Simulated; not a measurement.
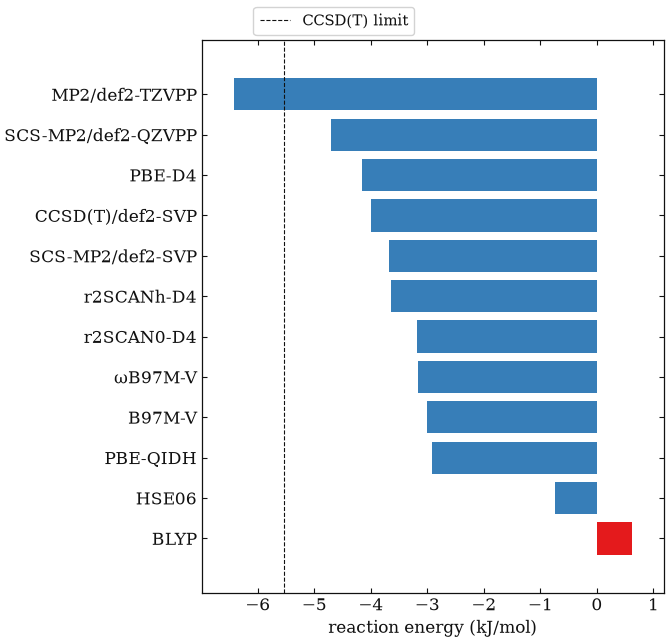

Electronic reaction energy of C₂H₇As (C[AsH]C) + C₂H₆ (CC) → C₃H₉As (CC[AsH]C) + CH₄ (C) (SMILES in brackets) at several levels (functionals in def2-TZVPP unless a basis is named), isolated molecules at PBE0-D4 triple-zeta geometries, minima by their frequencies, no zero-point or thermal terms. The line is frozen-core CCSD(T) at the basis limit (MP2 extrapolated from triple and quadruple zeta, plus CCSD(T) less MP2 in a smaller set). PBE-QIDH holds a correlation term that converges slowly with the basis, so part of the distance to the limit is basis error. No dispersion term is added to PBE-QIDH, HSE06 and BLYP. The distance of MP2/def2-TZVPP, SCS-MP2/def2-QZVPP, CCSD(T)/def2-SVP and SCS-MP2/def2-SVP to the limit includes basis error.

> What range do the values span, the line included?

From −6.4 kJ/mol (MP2/def2-TZVPP) to 0.6 kJ/mol (BLYP).

> Give the values.

```tsv
level	kJ/mol	less CCSD(T) limit
MP2/def2-TZVPP	−6.4	−0.9
SCS-MP2/def2-QZVPP	−4.7	0.8
PBE-D4	−4.2	1.4
CCSD(T)/def2-SVP	−4.0	1.5
SCS-MP2/def2-SVP	−3.7	1.9
r2SCANh-D4	−3.6	1.9
r2SCAN0-D4	−3.2	2.4
ωB97M-V	−3.2	2.4
B97M-V	−3.0	2.5
PBE-QIDH	−2.9	2.6
HSE06	−0.7	4.8
BLYP	0.6	6.2
CCSD(T) limit	−5.5	0.0
```

Caveats: no scalar relativity up to krypton; outer-core shells are correlated without core-valence functions, which makes the correlated values less sure; one conformer of each flexible molecule.
